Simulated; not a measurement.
Mn$_{3}$Cu: single-point calculation

The run: single-point calculation of Mn$_{3}$Cu (4 atoms in the cell). Method and program: DFT PBE, scalar-relativistic, plane waves, PAW, spin-polarised.

The structure was built on a prototype by a generator; it need not be a known phase. It belongs to a series of runs on one base structure; here: small parallel starting moments. Figures and captions count atoms from 1; the log counts them from 0 in places.

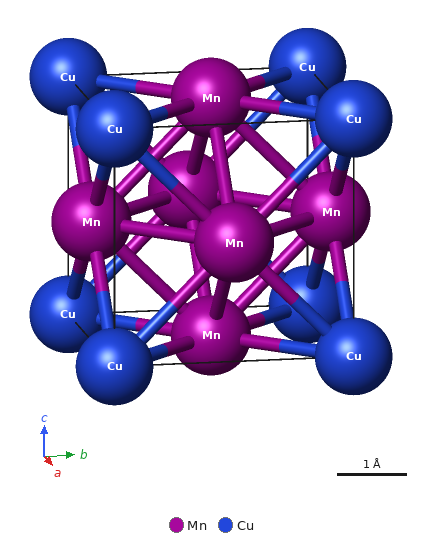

The input geometry (ball-and-stick view of the cell of the calculation, seen slightly off an axis). An atom can appear more than once, as a periodic image. Near neighbours in the periodic cell (some may lie outside the picture): Mn has 4 Cu at 2.50 Å and 8 Mn at 2.50 Å; Cu has 12 Mn at 2.50 Å.

## Key numbers

- outcome: converged
- space group (tolerance 0.01 Å): Pm-3m (221)
- electrons treated: 64
- free energy: −18320.6444 eV
- Fermi energy: 19.552 eV
- gap on the k-point mesh: none (metallic)
- net moment of the cell: 1.77 μB
- integrated absolute moment: 1.87 μB
- pressure: 0.00 GPa
- largest force (length of the vector): under 0.001 eV/Å
- hardware: 1 thread of Intel Xeon @ 2.50GHz (Skylake/Cascade Lake), 32 GiB of memory available, shared host
- wall time: 45 s
- peak memory: 0.53 GiB

## The input
```yaml
crystal:
  lattice:
    - [3.5343305873, 0.0, 0.0]
    - [0.0, 3.5343305873, 0.0]
    - [0.0, 0.0, 3.5343305873]
  atoms:
    - { symbol: Mn, position: [0.0, 0.5, 0.5], spin: 0.5 }
    - { symbol: Mn, position: [0.5, 0.0, 0.5], spin: 0.5 }
    - { symbol: Mn, position: [0.5, 0.5, 0.0], spin: 0.5 }
    - { symbol: Cu, position: [0.0, 0.0, 0.0] }
basis:
  ecutwfc: 420
kpoints:
  mp_grid: { grid: [12, 12, 12] }
hamiltonian:
  xc: pbe
scf:
  occupations: { method: gaussian, width: 0.1 }
  lower_state_search: "off"
output:
  forces: true
  stress: true
  eigenvalues: true
  populations: true
  write_density: true
  write_potential: true
  elf: true
  volumetric_format: npy
magnetization:
  spin_polarized: true
```

Command:
```bash
dft run input.yaml --threads 1 --pin off --max-ram 2560MiB --backend cpu --events-out ev --progress --plain --runs-dir out
```

## Log
```
Engine: dft, x86_64-unknown-linux-gnu
Pseudopotentials: kind: paw
Pseudopotential: Mn, paw, valence charge 15, recommended cutoff 420 eV (normal), Mn.paw
Pseudopotential: Cu, paw, valence charge 19, recommended cutoff 420 eV (normal), Cu.paw
Functional definition: PBE
  parameter kappa = 0.804
  parameter beta = 0.06672455060314922
  exchange = pbe_x(kappa = kappa, mu = beta*pi^2/3)
  correlation = pbe_c(beta = beta)
Crystal: 4 atoms, lattice volume = 44.149 Å³
Basis set: ecut = 420 eV, 847 PW (Γ), exchange–correlation on 48×48×48 points (8 copies of the dense FFT grid, shifted against one another)
Bands: 40, of which v1, the nominal top of the filled ones, is band 32 counted from 1 (31 counted from 0)
Symmetry: 48 space group operations
Space group: Pm-3m (ITA 221), of the structure as read, at distance tolerance 3.5e-5 Å
Magnetic group: BNS 221.92 (UNI 1594), of the structure as read, at distance tolerance 3.5e-5 Å
k-points: 84 of 1728
Non-local potential: Mn, projectors of the file, l = 0: 3, l = 1: 2, l = 2: 3, l = 3: 1
Non-local potential: Cu, projectors of the file, l = 0: 3, l = 1: 2, l = 2: 3, l = 3: 1
PAW form: soft (Blöchl's): semilocal exchange-correlation on the pseudo side does not see the compensation charge
PAW one-centre angular grid: Mn, 590 points (default); XC on 64 Gauss nodes
PAW one-centre angular grid: Cu, 590 points (default); XC on 64 Gauss nodes
Initial density: superposition of atomic densities (chi_scale 0.1, normalization cell)
Starting moments: Σ|m| = 1.5 μB on 3 of 4 sites
Initial wavefunctions: pseudopotential atomic-orbital guess
Functional: x = pbe(κ = 0.804, μ = 0.2195149727645171), c = pbe(β = 0.06672455060314922)
SCF iter   1: F=—  HF=-18332.942095 eV  |F-HF|=—  |Δ(HF+E_count)|=         —  Δρ=5.46e-1 (↑5.46e-1 ↓5.26e-1)  dr2=4.54e2  dr2_m=2.70e-1  M=0.487 μB ∫|m|=0.999 μB  β_m=0.30  ethr=3.10e-3  ⟨swp⟩=3.7  Hψ=19659  notcnv=0
preconditioner: auto → Kerker (q_TF=auto, 2.902 Å⁻¹)  [metal: Δε(μ)=0.027 eV  Ē_g=4.584 eV  σ=0.100 eV  W_gap=0.15  n_scr=18 (ndim 8)  ℏωp=31.6 eV  f_vac=0.000  D(μ)=3.38/eV (n_scr^D=32)]
spin=Collinear: Kerker preconditioning applied to the charge; magnetization (m = ρ↑ − ρ↓) channel mixes plain (no charge-response kernel on spin).
SCF iter   2: F=—  HF=-18352.055358 eV  |F-HF|=—  |Δ(HF+E_count)|=    1.91e1  Δρ=2.97e-1 (↑2.97e-1 ↓2.76e-1)  dr2=8.76e1  dr2_m=9.22e-2  M=0.824 μB ∫|m|=0.854 μB  β_m=0.30  ethr=3.10e-3  ⟨swp⟩=3.7  Hψ=20617  notcnv=0  defer=311
SCF iter   3: F=—  HF=-18325.330427 eV  |F-HF|=—  |Δ(HF+E_count)|=    2.67e1  Δρ=1.56e-1 (↑1.56e-1 ↓1.46e-1)  dr2=2.53e1  dr2_m=1.79e-2  M=0.959 μB ∫|m|=0.987 μB  β_m=0.30  ethr=3.10e-3  ⟨swp⟩=4.1  Hψ=18802  notcnv=0  defer=266
SCF iter   4: F=—  HF=-18320.991797 eV  |F-HF|=—  |Δ(HF+E_count)|=    4.34e0  Δρ=4.79e-2 (↑4.79e-2 ↓4.73e-2)  dr2=2.99e0  dr2_m=7.93e-3  M=0.898 μB ∫|m|=1.009 μB  β_m=0.30  ethr=3.10e-3  ⟨swp⟩=4.1  Hψ=18663  notcnv=0  defer=256
SCF iter   5: F=—  HF=-18320.598274 eV  |F-HF|=—  |Δ(HF+E_count)|=   3.94e-1  Δρ=1.68e-2 (↑1.68e-2 ↓1.43e-2)  dr2=1.97e-1  dr2_m=5.29e-3  M=0.987 μB ∫|m|=1.036 μB  β_m=1.00  ethr=3.10e-3  ⟨swp⟩=2.3  Hψ=11546  notcnv=0  defer=240
SCF iter   6: F=—  HF=-18320.762969 eV  |F-HF|=—  |Δ(HF+E_count)|=   1.65e-1  Δρ=3.39e-2 (↑3.39e-2 ↓3.32e-2)  dr2=1.35e0  dr2_m=3.84e-3  M=1.077 μB ∫|m|=1.119 μB  β_m=1.00  ethr=3.08e-4  ⟨swp⟩=2.3  Hψ=14442  notcnv=0  defer=229
SCF iter   7: F=—  HF=-18320.622897 eV  |F-HF|=—  |Δ(HF+E_count)|=   1.40e-1  Δρ=6.00e-3 (↑4.59e-3 ↓6.00e-3)  dr2=4.67e-2  dr2_m=1.02e-3  M=1.100 μB ∫|m|=1.150 μB  β_m=1.00  ethr=3.08e-4  ⟨swp⟩=2.2  Hψ=13298  notcnv=0  defer=230
SCF iter   8: F=—  HF=-18320.618266 eV  |F-HF|=—  |Δ(HF+E_count)|=   4.63e-3  Δρ=3.67e-3 (↑3.00e-3 ↓3.67e-3)  dr2=1.65e-2  dr2_m=1.12e-3  M=1.143 μB ∫|m|=1.196 μB  β_m=1.00  ethr=7.30e-5  ⟨swp⟩=1.0  Hψ=7884  notcnv=0  defer=223
SCF iter   9: F=—  HF=-18320.628273 eV  |F-HF|=—  |Δ(HF+E_count)|=   1.00e-2  Δρ=6.16e-3 (↑6.16e-3 ↓4.88e-3)  dr2=3.88e-2  dr2_m=8.72e-4  M=1.175 μB ∫|m|=1.238 μB  β_m=1.00  ethr=2.58e-5  ⟨swp⟩=2.1  Hψ=9958  notcnv=0  defer=223
SCF iter  10: F=—  HF=-18320.627401 eV  |F-HF|=—  |Δ(HF+E_count)|=   8.72e-4  Δρ=3.44e-3 (↑3.44e-3 ↓2.96e-3)  dr2=9.63e-3  dr2_m=1.17e-3  M=1.222 μB ∫|m|=1.284 μB  β_m=1.00  ethr=2.58e-5  ⟨swp⟩=1.1  Hψ=7480  notcnv=0  defer=221
SCF iter  11: F=—  HF=-18320.628946 eV  |F-HF|=—  |Δ(HF+E_count)|=   1.54e-3  Δρ=2.79e-3 (↑2.79e-3 ↓2.23e-3)  dr2=4.66e-3  dr2_m=1.15e-3  M=1.269 μB ∫|m|=1.332 μB  β_m=1.00  ethr=1.51e-5  ⟨swp⟩=1.0  Hψ=6576  notcnv=0  defer=221
SCF iter  12: F=—  HF=-18320.630306 eV  |F-HF|=—  |Δ(HF+E_count)|=   1.36e-3  Δρ=1.85e-3 (↑1.85e-3 ↓1.62e-3)  dr2=3.93e-4  dr2_m=1.10e-3  M=1.315 μB ∫|m|=1.378 μB  β_m=1.00  ethr=7.29e-6  ⟨swp⟩=1.4  Hψ=6714  notcnv=0  defer=221
SCF iter  13: F=—  HF=-18320.631880 eV  |F-HF|=—  |Δ(HF+E_count)|=   1.57e-3  Δρ=1.64e-3 (↑1.56e-3 ↓1.64e-3)  dr2=9.41e-5  dr2_m=9.93e-4  M=1.358 μB ∫|m|=1.423 μB  β_m=1.00  ethr=6.15e-7  ⟨swp⟩=2.0  Hψ=9287  notcnv=0  defer=221
SCF iter  14: F=—  HF=-18320.633481 eV  |F-HF|=—  |Δ(HF+E_count)|=   1.60e-3  Δρ=1.56e-3 (↑1.48e-3 ↓1.56e-3)  dr2=1.64e-4  dr2_m=8.78e-4  M=1.398 μB ∫|m|=1.465 μB  β_m=1.00  ethr=1.47e-7  ⟨swp⟩=2.1  Hψ=10297  notcnv=0  defer=220
SCF iter  15: F=—  HF=-18320.634951 eV  |F-HF|=—  |Δ(HF+E_count)|=   1.47e-3  Δρ=1.38e-3 (↑1.32e-3 ↓1.38e-3)  dr2=4.00e-5  dr2_m=7.19e-4  M=1.433 μB ∫|m|=1.503 μB  β_m=0.30  ethr=1.47e-7  ⟨swp⟩=2.1  Hψ=10721  notcnv=0  defer=220
Mixer restart at iter 15: flushing history
spin-set hold released at iteration 15 (site moments contracting): the magnetisation degrees of freedom join the quasi-Newton model from the next iteration; the mixer history was flushed
SCF iter  16: F=—  HF=-18320.636947 eV  |F-HF|=—  |Δ(HF+E_count)|=   2.00e-3  Δρ=1.99e-3 (↑1.96e-3 ↓1.99e-3)  dr2=3.80e-6  dr2_m=1.57e-3  M=1.460 μB ∫|m|=1.532 μB  β_m=0.65  ethr=6.24e-8  ⟨swp⟩=2.0  Hψ=11848  notcnv=0  defer=220
SCF iter  17: F=—  HF=-18320.639698 eV  |F-HF|=—  |Δ(HF+E_count)|=   2.75e-3  Δρ=2.87e-3 (↑2.87e-3 ↓2.69e-3)  dr2=4.30e-5  dr2_m=3.10e-3  M=1.515 μB ∫|m|=1.591 μB  β_m=0.37  ethr=5.94e-9  ⟨swp⟩=3.1  Hψ=14940  notcnv=0  defer=220
SCF iter  18: F=—  HF=-18320.641344 eV  |F-HF|=—  |Δ(HF+E_count)|=   1.65e-3  Δρ=2.77e-3 (↑2.21e-3 ↓2.77e-3)  dr2=1.79e-3  dr2_m=1.96e-3  M=1.564 μB ∫|m|=1.643 μB  β_m=0.29  ethr=5.94e-9  ⟨swp⟩=3.1  Hψ=15726  notcnv=0  defer=219
SCF iter  19: F=—  HF=-18320.642576 eV  |F-HF|=—  |Δ(HF+E_count)|=   1.23e-3  Δρ=7.12e-4 (↑7.00e-4 ↓7.12e-4)  dr2=2.81e-5  dr2_m=1.90e-4  M=1.638 μB ∫|m|=1.725 μB  β_m=0.55  ethr=5.94e-9  ⟨swp⟩=3.2  Hψ=17334  notcnv=0  defer=219
SCF iter  20: F=—  HF=-18320.644251 eV  |F-HF|=—  |Δ(HF+E_count)|=   1.67e-3  Δρ=6.76e-4 (↑6.38e-4 ↓6.76e-4)  dr2=2.74e-5  dr2_m=1.64e-4  M=1.790 μB ∫|m|=1.892 μB  β_m=0.82  ethr=5.94e-9  ⟨swp⟩=3.9  Hψ=18003  notcnv=0  defer=217
SCF iter  21: F=—  HF=-18320.644368 eV  |F-HF|=—  |Δ(HF+E_count)|=   1.18e-4  Δρ=2.52e-4 (↑2.52e-4 ↓1.40e-4)  dr2=3.46e-6  dr2_m=1.39e-5  M=1.769 μB ∫|m|=1.869 μB  β_m=0.91  ethr=5.94e-9  ⟨swp⟩=2.7  Hψ=12463  notcnv=0  defer=217
SCF iter  22: F=—  HF=-18320.644371 eV  |F-HF|=—  |Δ(HF+E_count)|=   3.06e-6  Δρ=2.16e-4 (↑2.16e-4 ↓2.07e-4)  dr2=8.33e-6  dr2_m=1.49e-5  M=1.753 μB ∫|m|=1.852 μB  β_m=0.91  ethr=5.41e-9  ⟨swp⟩=2.6  Hψ=12394  notcnv=0  defer=217
SCF iter  23: F=—  HF=-18320.644383 eV  |F-HF|=—  |Δ(HF+E_count)|=   1.14e-5  Δρ=5.14e-5 (↑5.14e-5 ↓4.68e-5)  dr2=1.97e-6  dr2_m=1.84e-7  M=1.766 μB ∫|m|=1.867 μB  β_m=0.79  ethr=5.41e-9  ⟨swp⟩=2.4  Hψ=11989  notcnv=0  defer=217
SCF iter  24: F=—  HF=-18320.644383 eV  |F-HF|=—  |Δ(HF+E_count)|=   7.74e-8  Δρ=3.14e-5 (↑3.14e-5 ↓1.63e-5)  dr2=5.27e-7  dr2_m=9.71e-8  M=1.766 μB ∫|m|=1.867 μB  β_m=0.85  ethr=3.08e-9  ⟨swp⟩=2.0  Hψ=9010  notcnv=0  defer=217
SCF iter  25: F=—  HF=-18320.644383 eV  |F-HF|=—  |Δ(HF+E_count)|=   9.38e-8  Δρ=1.03e-5 (↑1.03e-5 ↓9.10e-6)  dr2=1.02e-7  dr2_m=6.36e-9  M=1.765 μB ∫|m|=1.866 μB  β_m=0.84  ethr=8.23e-10  ⟨swp⟩=2.0  Hψ=8491  notcnv=0  defer=217
SCF iter  26: F=-18320.644383 eV  HF=-18320.644383 eV  |F-HF|=3.89e-9  |Δ(HF+E_count)|=   9.63e-9  Δρ=2.46e-6 (↑2.24e-6 ↓2.46e-6)  dr2=5.60e-9  dr2_m=3.11e-10  M=1.765 μB ∫|m|=1.866 μB  ethr=1.56e-10  ⟨swp⟩=10.9  Hψ=40688  notcnv=0
SCF 1 converged in 26 iterations: F = -18320.644383 eV  dr2 = 5.60e-9
  greatest PAW one-centre occupation: 1.000 electrons in one spin orbital (limit 2), on the Cu atom at site 3 (counted from 0), in its partial waves of l = 0
```

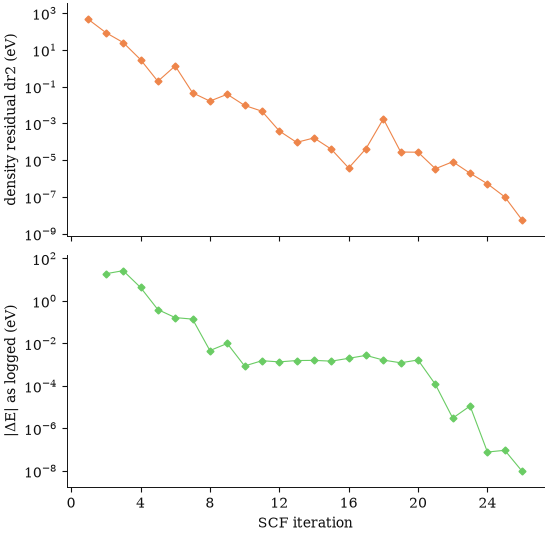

Convergence of the self-consistent field: density residual dr2 and size of the energy change against the SCF iteration. The residual falls unevenly and jumps up by a factor of two or more 5 times on the way down.

```
SCF converged after 26 iterations
Magnetization: 1.7651 μB (32.8826 up, 31.1174 down)
Absolute magnetization: 1.8663 μB (∫|ρ↑−ρ↓|, with the PAW one-centre terms)
Spin contamination: 0.0347 ħ² per cell (⟨S²⟩ above its minimum at these occupations)
Per-site moments (μB) at R_I (Å): [(0.591616933997656, 1.030899014159381), (0.5916169339976555, 1.030899014159381), (0.5916169339976559, 1.030899014159381), (-0.02309579758023928, 1.030899014159381)]
Free energy (F): -18320.644383 eV
Harris-Foulkes:  -18320.644383 eV  (|F-HF|=3.89e-9)
Internal energy: -18320.617611 eV  (E = F + TS)
E sigma→0 (E₀):  -18320.630997 eV
Entropy (-TS):   -0.026772 eV (-6.693 meV/atom)
Fermi energy:    19.552127 eV
--- Per-component energies (eV) ---
  E_band       = -833.742153
  E_kinetic    = 1222.935563
  E_local      = -8799.571557  (includes V_loc(G=0)·N_el)
  E_nonlocal   = 1093.362102
  E_hartree    = 3764.107277
  E_xc         = -437.042504
  E_vxc        = -560.891295  (∫ρ·V_xc dr)
  E_paw        = -5545.261376  (= ΣΔE_a)
  E_vpaw       = -1317.794969  (= ΣTr[D̂ρ^β])
  E_aug_tail   = 0.000240  (compensation charges beyond the density's cutoff)
  E_ewald      = -9619.147356
  E_smearing   = -0.026772  (= −TS)
  E_closure    = -0.000000  (closes the sum)
  Σ components = -18320.644383   (vs F -18320.644383, Δ=0.00e0)
--- Forces (eV/Å), atoms counted from 1 ---
  atom   1  Mn     0.00000000    -0.00000000    -0.00000000
  atom   2  Mn     0.00000000    -0.00000000    -0.00000000
  atom   3  Mn     0.00000000    -0.00000000    -0.00000000
  atom   4  Cu    -0.00000000     0.00000000    -0.00000000
  max |Σ_I F_I| component: 1.96e-28 eV/Å
--- Stress (GPa, compression-positive) ---
       -0.000856      -0.000000       0.000000
       -0.000000      -0.000856       0.000000
        0.000000       0.000000      -0.000856
  P = ⅓ Tr σ = -0.0009 GPa (-0.009 kbar)
--- Band table (eV; the first three rows and the last of 168) ---
  k-point 0 ↑: bands = ["-93.9931", "-60.1237", "-59.9855", "-59.9855", "-51.3370", "-51.3370", "-51.3370", "-29.0319", "-29.0319", "-29.0319", "-28.7491", "-28.7491", "-28.7491", "-28.5695", "-28.5695", "-28.5695", "10.5502", "14.1580", "14.1580", "14.4033", "14.8325", "14.8325", "14.8325", "17.2413", "17.2413", "17.2413", "18.0406", "18.0406", "19.7618", "19.7618", "19.7618", "20.0208", "20.0208", "20.6380", "21.2239", "21.2239", "21.2239", "22.0800", "22.0800", "22.0800"]
  k-point 1 ↑: bands = ["-93.9931", "-60.1216", "-59.9876", "-59.9855", "-51.3371", "-51.3370", "-51.3370", "-29.0274", "-29.0274", "-29.0249", "-28.7505", "-28.7505", "-28.7496", "-28.5780", "-28.5728", "-28.5728", "10.6438", "14.1889", "14.2029", "14.4550", "14.8584", "14.8654", "14.8654", "17.2161", "17.2598", "17.2598", "17.9827", "18.0585", "19.5906", "19.5906", "19.7498", "19.9538", "20.0133", "20.5886", "20.9009", "20.9009", "21.2240", "21.7067", "22.5944", "22.5944"]
  k-point 2 ↑: bands = ["-93.9931", "-60.1156", "-59.9936", "-59.9854", "-51.3371", "-51.3370", "-51.3370", "-29.0144", "-29.0144", "-29.0042", "-28.7548", "-28.7548", "-28.7512", "-28.6029", "-28.5819", "-28.5819", "10.9206", "14.2614", "14.3288", "14.6116", "14.9327", "14.9623", "14.9623", "17.1431", "17.3048", "17.3048", "17.8009", "18.1135", "19.1730", "19.1730", "19.7181", "19.7555", "19.9884", "20.4478", "20.4954", "20.4954", "20.8491", "21.2244", "23.5015", "23.5015"]
  k-point 83 ↓: bands = ["-93.9986", "-59.3539", "-59.3539", "-59.3539", "-51.3440", "-51.3440", "-51.3440", "-28.4876", "-28.3639", "-28.3639", "-28.3639", "-27.9512", "-27.9512", "-27.9512", "-27.8680", "-27.8680", "14.2961", "14.4595", "14.4595", "14.4595", "15.9719", "15.9719", "17.3021", "17.3021", "17.3021", "18.5142", "18.5142", "18.5142", "19.1285", "19.1285", "19.1285", "19.9129", "20.3616", "20.3616", "20.3616", "20.4393", "20.4393", "21.4019", "21.4019", "21.4019"]
--- Löwdin populations: 4 sites ---
  site symbol       q [e]    m [muB]
     0     Mn     14.8935     0.6144
     1     Mn     14.8935     0.6144
     2     Mn     14.8935     0.6144
     3     Cu     18.5500    -0.0215
  spilling = 0.012022 (of n_electrons = 64.000000)
```

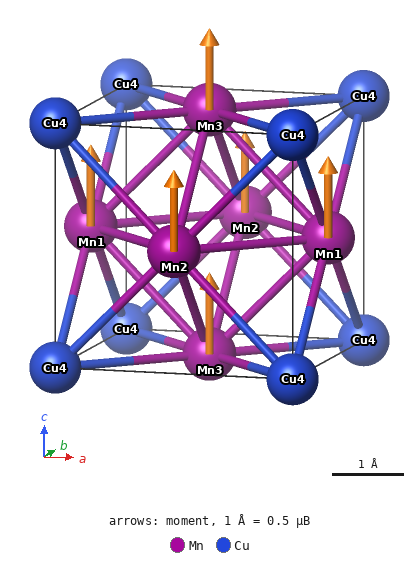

Magnetic moments of the sites as orange arrows (ball-and-stick view of the cell of the calculation, seen slightly off an axis; atoms are numbered from 1 in the order of the input); small moments hardly show. The run is collinear, so the axis drawn is arbitrary. Site moments: all 3 Mn atoms (0.59 μB). They are counted near the atoms and needn't add up to the moment of the cell.

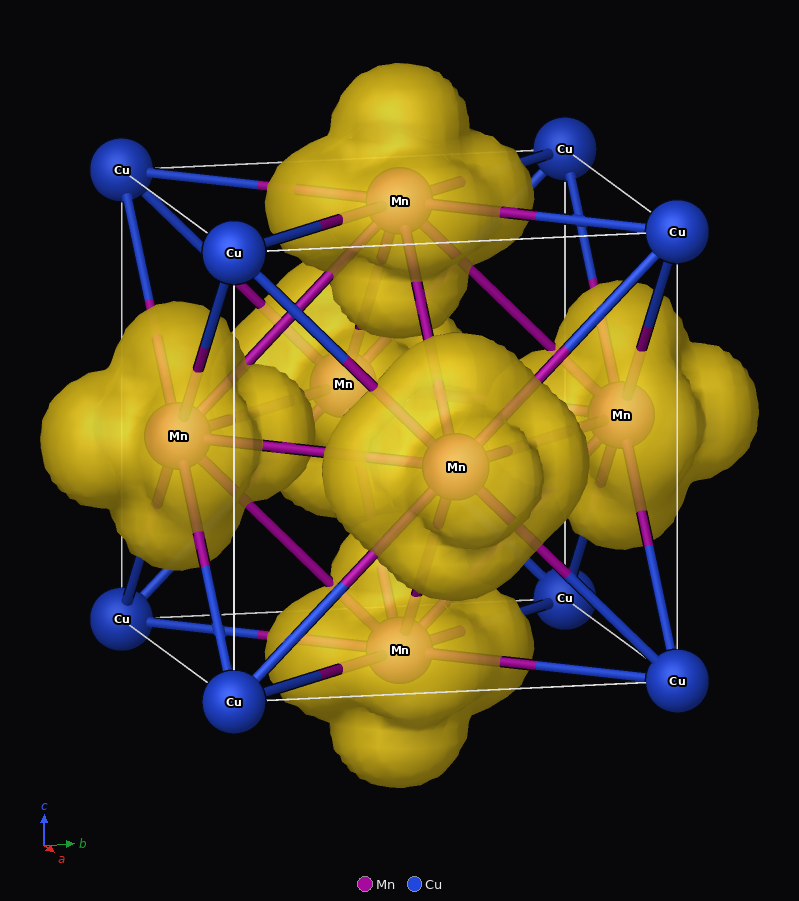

Isosurface of the magnetisation density (up minus down) at +0.03 e/Å³ (yellow), seen slightly off an axis. Sticks mark near contacts. The outline is the cell set on symmetry axes. The cell of the calculation (4 atoms) carries 1.8 μB net. Core electrons are frozen (PAW), so the fields are smoothed inside the atomic spheres.

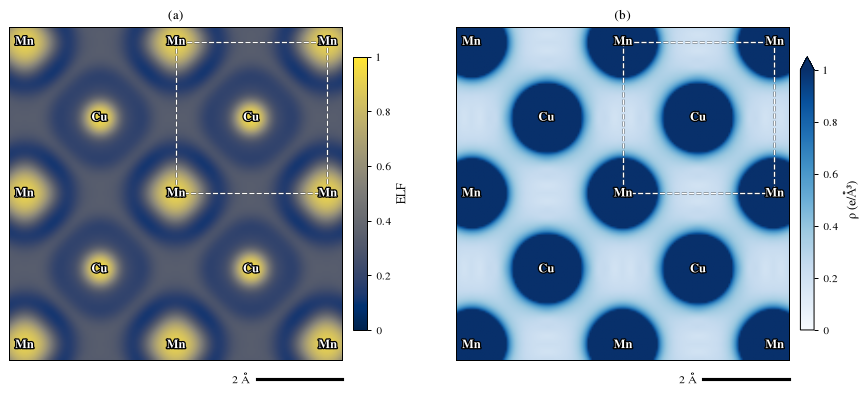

(a) ELF; (b) valence charge density (pseudo) on the (010) plane of the conventional cell. The section cuts through Mn and Cu sites. Mn–Cu (2.50 Å): ρ is about 0.33 e/Å³ halfway; the ELF is about 0.25 at the midpoint; no localised pair between them. Away from the nuclei the density in this plane falls to 0.19 e/Å³ at its lowest. The strong features right at Mn and Cu lie inside the PAW spheres (semicore, d or f shells) and say nothing about bonding.
